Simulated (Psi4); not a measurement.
## Single-point calculation of CF4 (charge −1)

CF4, charge −1, multiplicity 2, computed with CAM-B3LYP/def2-SVPD, UKS (Psi4 1.11).

The geometry was optimised with CAM-B3LYP/def2-SVPD.

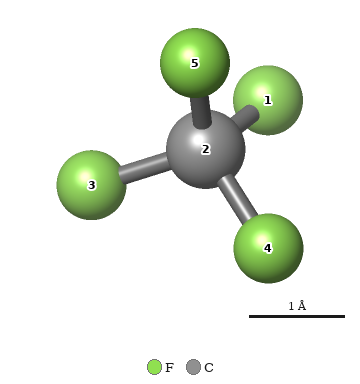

Fig. 1: The input geometry (ball-and-stick view, seen at a tilt; atoms are numbered from 1 in the order of the input).

## Input (job.dat)
```
memory 1600 MB

molecule {
  -1 2
  F     -0.851679     0.025438     0.990795
  C      0.010068    -0.014780    -0.008249
  F      1.159520    -0.501915     0.420563
  F     -0.464858    -0.787204    -0.967492
  F      0.196973     1.204731    -0.477198
  units angstrom
  symmetry c1
}

set {
  basis def2-SVPD
  reference uks
}

energy('cam-b3lyp')
```

Run on 1 thread of Intel Xeon @ 2.50GHz (Skylake/Cascade Lake), 160 GiB of memory available, shared host.

Run as:
```bash
psi4 -n 1 job.dat job.out
```

## Output
```
Psi4 1.11 release

   => Loading Basis Set <=

    Name: DEF2-SVPD
    Role: ORBITAL
    Keyword: BASIS

         ---------------------------------------------------------
                                   SCF
                              UKS Reference
                        1 Threads,   1525 MiB Core
         ---------------------------------------------------------

  ==> Geometry <==

    Molecular point group: c1
    Full point group: C1

    Geometry (in Angstrom), charge = -1, multiplicity = 2:

       Center              X                  Y                   Z               Mass
    ------------   -----------------  -----------------  -----------------  -----------------
         F           -0.861678773509     0.040181295875     0.999116544623    18.998403162730
         C            0.000068226491    -0.000036704125     0.000072544623    12.000000000000
         F            1.149520226491    -0.487171704125     0.428884544623    18.998403162730
         F           -0.474857773509    -0.772460704125    -0.959170455377    18.998403162730
         F            0.186973226491     1.219474295875    -0.468876455377    18.998403162730

  Running in c1 symmetry.

  Rotational constants: A =      0.19104  B =      0.19098  C =      0.19093 [cm^-1]
  Rotational constants: A =   5727.11424  B =   5725.30228  C =   5724.06256 [MHz]
  Nuclear repulsion =  205.910218657896365

  Charge       = -1
  Multiplicity = 2
  Electrons    = 43
  Nalpha       = 22
  Nbeta        = 21

  ==> Algorithm <==

  SCF Algorithm Type is DF.
  DIIS enabled.
  MOM disabled.
  Fractional occupation disabled.
  Guess Type is SAD.
  Energy threshold   = 1.00e-06
  Density threshold  = 1.00e-06
  Integral threshold = 1.00e-12

  ==> Primary Basis <==

  Basis Set: DEF2-SVPD
    Blend: DEF2-SVPD
    Number of shells: 44
    Number of basis functions: 112
    Number of Cartesian functions: 122
    Spherical Harmonics?: true
    Max angular momentum: 2

  ==> DFT Potential <==

   => LibXC <=

    Version 7.1.2

   => Composite Functional: CAM-B3LYP <=

    CAM-B3LYP Hyb-GGA Exchange-Correlation Functional

    Deriv               =              1
    GGA                 =           TRUE
    Meta                =          FALSE

    Exchange Hybrid     =           TRUE
    MP2 Hybrid          =          FALSE

   => Exchange Functionals <=

    0.3500         Becke 88 [omega = 0.3300]
    0.4600   Short-range recipe for B88 functional - erf [omega = 0.3300]

   => Exact (HF) Exchange <=

    0.4600            HF,LR [omega = 0.3300]
    0.1900               HF

   => Correlation Functionals <=

    0.1900   Vosko, Wilk & Nusair (VWN5)
    0.8100   Lee, Yang & Parr

   => LibXC Density Thresholds  <==

    XC_HYB_GGA_XC_CAM_B3LYP:  1.00E-14

   => Molecular Quadrature <=

    Radial Scheme          =       TREUTLER
    Pruning Scheme         =           NONE
    Nuclear Scheme         =       TREUTLER

    Blocking Scheme        =         OCTREE
    BS radius alpha        =              1
    Pruning alpha          =              1
    Radial Points          =             75
    Spherical Points       =            302
    Total Points           =         109960
    Total Blocks           =            882
    Max Points             =            254
    Max Functions          =            110
    Weights Tolerance      =       1.00E-15

   => Loading Basis Set <=

    Name: (DEF2-SVPD AUX)
    Role: JKFIT
    Keyword: DF_BASIS_SCF

  ==> Integral Setup <==

  DFHelper Memory: AOs need 0.111 GiB; user supplied 0.788 GiB.
  SCF_SUBTYPE=INCORE selected. In-core MEM_DF algorithm will be used.
  Using in-core AOs.

  ==> MemDFJK: Density-Fitted J/K Matrices <==

    J tasked:                   Yes
    K tasked:                   Yes
    wK tasked:                  Yes
    Omega:                3.300E-01
    Memory [MiB]:               806
    Algorithm:                 Core
    Schwarz Cutoff:           1E-12
    Mask sparsity (%):       0.0957
    Fitting Condition:        1E-10

   => Auxiliary Basis Set <=

  Basis Set: (DEF2-SVPD AUX)
    Blend: DEF2-UNIVERSAL-JKFIT
    Number of shells: 125
    Number of basis functions: 383
    Number of Cartesian functions: 461
    Spherical Harmonics?: true
    Max angular momentum: 4

  Cached 100.0% of DFT collocation blocks in 0.330 [GiB].

  Minimum eigenvalue in the overlap matrix is 1.0328719869E-03.
  Reciprocal condition number of the overlap matrix is 1.2777253276E-04.
    Using symmetric orthogonalization.

  ==> Pre-Iterations <==

  SCF Guess: Superposition of Atomic Densities via on-the-fly atomic UHF (no occupation information).

   -------------------------
    Irrep   Nso     Nmo
   -------------------------
     A        112     112
   -------------------------
    Total     112     112
   -------------------------

  ==> Iterations <==

                           Total Energy        Delta E     RMS |[F,P]|

   @DF-UKS iter SAD:  -436.96364565920277   -4.36964e+02   0.00000e+00
   @DF-UKS iter   1:  -436.87759749775717    8.60482e-02   5.73786e-03 DIIS/ADIIS
   @DF-UKS iter   2:  -436.83137809824728    4.62194e-02   7.07404e-03 DIIS/ADIIS
   @DF-UKS iter   3:  -437.01509840563671   -1.83720e-01   1.61190e-04 DIIS/ADIIS
   @DF-UKS iter   4:  -437.01540315592507   -3.04750e-04   6.92453e-05 DIIS
   @DF-UKS iter   5:  -437.01544928190157   -4.61260e-05   1.93330e-05 DIIS
   @DF-UKS iter   6:  -437.01545500037167   -5.71847e-06   4.03432e-06 DIIS
   @DF-UKS iter   7:  -437.01545536981865   -3.69447e-07   5.46290e-07 DIIS
  Energy and wave function converged.

  ==> Post-Iterations <==

   Electrons on quadrature grid:
      Nalpha   =   21.9999889411 ; deviation = -1.106e-05
      Nbeta    =   20.9999977961 ; deviation = -2.204e-06
      Ntotal   =   42.9999867372 ; deviation = -1.326e-05

   @Spin Contamination Metric:   6.115591462E-05
   @S^2 Expected:                7.500000000E-01
   @S^2 Observed:                7.500611559E-01
   @S   Expected:                5.000000000E-01
   @S   Observed:                5.000000000E-01

    Orbital Energies [Eh]
    ---------------------

    Alpha Occupied:

       1A    -24.669054     2A    -24.669008     3A    -24.669000
       4A    -24.668966     5A    -10.443444     6A     -1.289083
       7A     -1.167269     8A     -1.167232     9A     -1.167176
      10A     -0.643309    11A     -0.559629    12A     -0.559615
      13A     -0.559595    14A     -0.424121    15A     -0.424061
      16A     -0.396176    17A     -0.396145    18A     -0.396138
      19A     -0.349985    20A     -0.349972    21A     -0.349958
      22A      0.092220

    Alpha Virtual:

      23A      0.224206    24A      0.224208    25A      0.224210
      26A      0.304283    27A      0.304285    28A      0.305413
      29A      0.305429    30A      0.305451    31A      0.371523
      32A      0.409859    33A      0.409945    34A      0.410053
      35A      0.415891    36A      0.415895    37A      0.415903
      38A      0.433812    39A      0.541375    40A      0.541389
      41A      0.541406    42A      0.570478    43A      0.585607
      44A      0.585629    45A      0.585648    46A      0.697492
      47A      0.697587    48A      0.801248    49A      0.818475
      50A      0.818511    51A      0.818544    52A      0.877531
      53A      0.877553    54A      0.888590    55A      0.888598
      56A      0.888608    57A      0.942592    58A      0.942666
      59A      0.942739    60A      1.032523    61A      1.032562
      62A      1.032625    63A      1.055787    64A      1.055835
      65A      1.055877    66A      1.071001    67A      1.071151
      68A      1.217120    69A      1.217167    70A      1.217174
      71A      1.276590    72A      1.730091    73A      1.730158
      74A      1.911387    75A      1.911477    76A      1.911516
      77A      1.942696    78A      1.942951    79A      1.943105
      80A      1.977966    81A      2.254522    82A      2.254587
      83A      2.254662    84A      2.293875    85A      2.293942
      86A      2.368655    87A      2.368817    88A      2.368970
      89A      2.457502    90A      2.457720    91A      2.457836
      92A      2.463989    93A      3.445300    94A      3.445330
      95A      3.445411    96A      3.518372    97A      3.518384
      98A      3.518406    99A      3.537814   100A      3.537825
     101A      3.568334   102A      3.568377   103A      3.568432
     104A      3.723059   105A      3.723198   106A      3.723374
     107A      3.949392   108A      4.006908   109A      4.007305
     110A      4.199166   111A      4.199441   112A      4.199635

    Beta Occupied:

       1A    -24.668267     2A    -24.668220     3A    -24.668212
       4A    -24.668179     5A    -10.442972     6A     -1.287848
       7A     -1.165860     8A     -1.165823     9A     -1.165767
      10A     -0.642119    11A     -0.558868    12A     -0.558853
      13A     -0.558834    14A     -0.423411    15A     -0.423351
      16A     -0.395067    17A     -0.395037    18A     -0.395030
      19A     -0.349299    20A     -0.349287    21A     -0.349273

    Beta Virtual:

      22A      0.180180    23A      0.233860    24A      0.233863
      25A      0.233865    26A      0.301190    27A      0.301194
      28A      0.304104    29A      0.304121    30A      0.304138
      31A      0.369929    32A      0.409095    33A      0.409102
      34A      0.409107    35A      0.410849    36A      0.410934
      37A      0.411040    38A      0.437738    39A      0.537026
      40A      0.537040    41A      0.537056    42A      0.567976
      43A      0.582461    44A      0.582476    45A      0.582501
      46A      0.693400    47A      0.693498    48A      0.798986
      49A      0.815920    50A      0.815956    51A      0.815990
      52A      0.874980    53A      0.875001    54A      0.885135
      55A      0.885144    56A      0.885156    57A      0.939261
      58A      0.939334    59A      0.939407    60A      1.030032
      61A      1.030069    62A      1.030134    63A      1.053557
      64A      1.053611    65A      1.053646    66A      1.068353
      67A      1.068503    68A      1.215146    69A      1.215194
      70A      1.215201    71A      1.274159    72A      1.728202
      73A      1.728268    74A      1.909617    75A      1.909707
      76A      1.909746    77A      1.942191    78A      1.942446
      79A      1.942600    80A      1.975495    81A      2.252518
      82A      2.252583    83A      2.252658    84A      2.292387
      85A      2.292454    86A      2.368935    87A      2.369098
      88A      2.369250    89A      2.456434    90A      2.456643
      91A      2.456762    92A      2.462793    93A      3.445240
      94A      3.445270    95A      3.445350    96A      3.518377
      97A      3.518389    98A      3.518410    99A      3.537819
     100A      3.537830   101A      3.568460   102A      3.568504
     103A      3.568559   104A      3.723526   105A      3.723665
     106A      3.723841   107A      3.949927   108A      4.007360
     109A      4.007756   110A      4.199706   111A      4.199981
     112A      4.200175

    Final Occupation by Irrep:
              A
    DOCC [    21 ]
    SOCC [     1 ]
    NA   [    22 ]
    NB   [    21 ]

  @DF-UKS Final Energy:  -437.01545536981865

   => Energetics <=

    Nuclear Repulsion Energy =            205.9102186578963654
    One-Electron Energy =               -1023.1410687496260152
    Two-Electron Energy =                 415.3656067025860352
    DFT Exchange-Correlation Energy =     -35.1502119806750741
    Empirical Dispersion Energy =           0.0000000000000000
    VV10 Nonlocal Energy =                  0.0000000000000000
    Total Energy =                       -437.0154553698186533

  UHF NO Occupations:
  HONO-2 :   20  A 1.9999911
  HONO-1 :   21  A 1.9999911
  HONO-0 :   22  A 1.0000000
  LUNO+0 :   23  A 0.0000089
  LUNO+1 :   24  A 0.0000089
  LUNO+2 :   25  A 0.0000089
  LUNO+3 :   26  A 0.0000019

Computation Completed

Properties will be evaluated at   0.000000,   0.000000,   0.000000 [a0]

Properties computed using the SCF density matrix

 Multipole Moments:

 ------------------------------------------------------------------------------------
     Multipole            Electronic (a.u.)      Nuclear  (a.u.)        Total (a.u.)
 ------------------------------------------------------------------------------------

 L = 1.  Multiply by 2.5417464519 to convert [e a0] to [Debye]
 Dipole X            :         -0.0005218            0.0000407           -0.0004811
 Dipole Y            :          0.0002618           -0.0000219            0.0002399
 Dipole Z            :         -0.0004696            0.0000432           -0.0004264
 Magnitude           :                                                    0.0006862

 ------------------------------------------------------------------------------------

	total time  =          8 seconds =       0.13 minutes

    Psi4 run time: 0:00:08.59
```

## Key numbers

| quantity | value |
| --- | --- |
| outcome | converged |
| total energy | −437.015455 hartree |
| basis functions | 112 |
| ⟨S²⟩ | 0.750 |
| wall time | 10 s |
| peak memory | 0.66 GiB |

## Notes

Further notes kept with the run: unbound anion.
